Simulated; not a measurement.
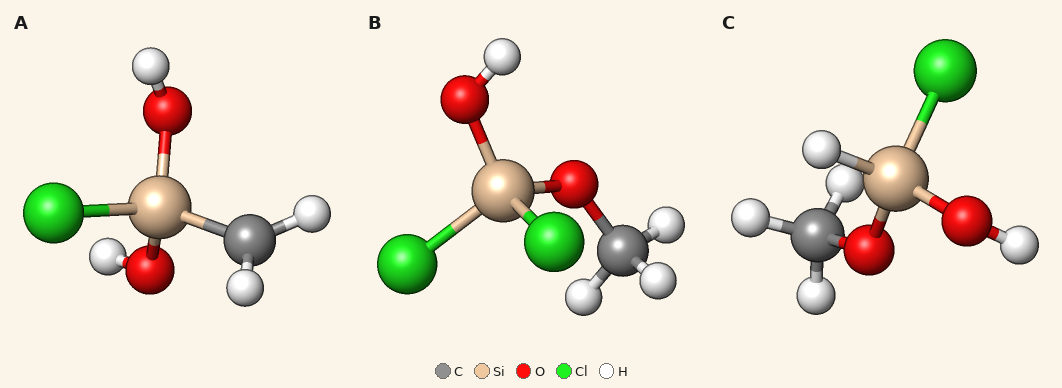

The picture comes from a calculation with the program.

```xyz
10
charge 0, multiplicity 1
C    -0.1206   -1.6254    0.2069
O    -0.0205   -0.4472   -0.5638
Si    0.3415    1.0372   -0.0169
O     0.1250    2.1119   -1.2108
Cl   -0.8814    1.4430    1.5892
H    -0.8487   -1.5081    1.0148
H    -0.4484   -2.4306   -0.4514
H     0.8472   -1.8992    0.6391
H     1.7346    1.1698    0.4385
H    -0.7287    2.1485   -1.6457
```

Which panel shows the molecule in this file?

C. The file holds CH5ClO2Si, `CO[Si@@H](O)Cl`.

Cost: 3 timed runs behind this (inputs of 9 to 10 atoms) took 3 to 20 s of wall time each, on 2 threads of AMD EPYC 7R13, plus one NVIDIA H100 GPU for 2 of the runs. The hosts and some GPUs were shared, and the program was a development build.
